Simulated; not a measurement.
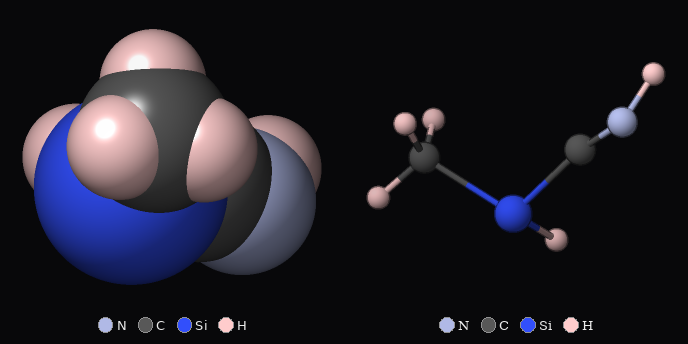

Both panels show the same species.

The computed structure is the end point of a PBE0-D4/def2-TZVP optimisation. No frequency run is at hand to confirm it as a minimum.

**Give the formula.**

C₂H₅NSi, 9 atoms: 2 carbon, 5 hydrogen, 1 nitrogen and 1 silicon.

**How many atoms are distinct by symmetry?**

9: 1 N, 1 C, 1 C, 1 Si, 1 H, 1 H, 1 H, 1 H, 1 H.

**Which point group does it belong to?**

C1.

**How many bonds of each kind are drawn?**

3 C–H, 2 C–Si, 1 C–N, 1 N–H, 1 Si–H. Sticks follow a distance rule.

The PBE0-D4/def2-TZVP run behind this (9 atoms in its input) took 41 s of wall time on 2 threads of Intel Xeon Platinum 8175M. The host was shared with other jobs. The program was a development build.
